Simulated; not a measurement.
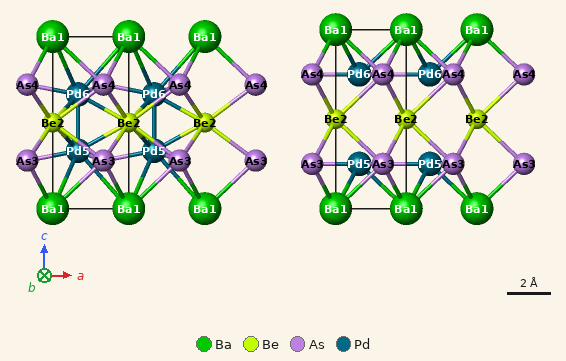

Two geometries of crystalline BaBeAs2Pd2 (a generated structure, set up in P-6m2) (coarse preliminary run), drawn at one scale. One is the start of a relaxation, the other its converged end. Style: ball-and-stick. Shown: the cell of the calculation, repeated 2 × 1 × 1 with one cell outlined, along the b axis.

The calculation used DFT PBE, scalar-relativistic, plane waves, PAW. Settings: plane-wave cutoff 420 eV; k-point mesh 6 × 6 × 4; occupations gaussian; smearing width 0.1 eV; no spin polarisation; cell and atoms relaxed; force threshold 0.05 eV/Å; at most 80 steps.

Which of the two is the end point?

The left one is the relaxed one. The largest moves relative to the cell, 0.70 Å, are those of Pd5 and Pd6. Pd6 goes along −c. By element the largest moves are Pd 0.70 Å, As 0.24 Å. Ba and Be stay in place. The volume changes by +11.7 %, with a = b 3.866 → 4.167 Å (+7.8 %), c 8.484 → 8.157 Å (−3.8 %). Near-neighbour distances that change, for instance: Pd5–Pd6 4.242 → 2.675 Å, Ba1–Pd5 3.079 → 3.647 Å, Be2–Pd5 3.079 → 2.752 Å, Ba1–As3 3.079 → 3.314 Å. New bonds form: Pd5–Pd6 (4.24 → 2.67 Å). Among the angles between lasting bonds that change: Ba1–Pd6–As4 136.5° → 120.4°, Ba1–As3–Pd5 136.5° → 147.4°, Ba1–As3–Pd5 68.7° → 76.9°. The space group stays P-6m2 (No. 187). The energy falls by 847 meV per atom in 6 accepted moves (7 points after the start). The largest force component goes from 3.1 to 0.021 eV/Å. The pressure goes from 30.61 to 0.16 GPa. At 1 point the geometry stayed and the basis and grid were re-selected for the new cell (energy shift of 1.0 meV per atom at most each time). The run took 110 s on 2 threads of Arm Neoverse N1, on a shared host, peak memory 0.47 GiB.
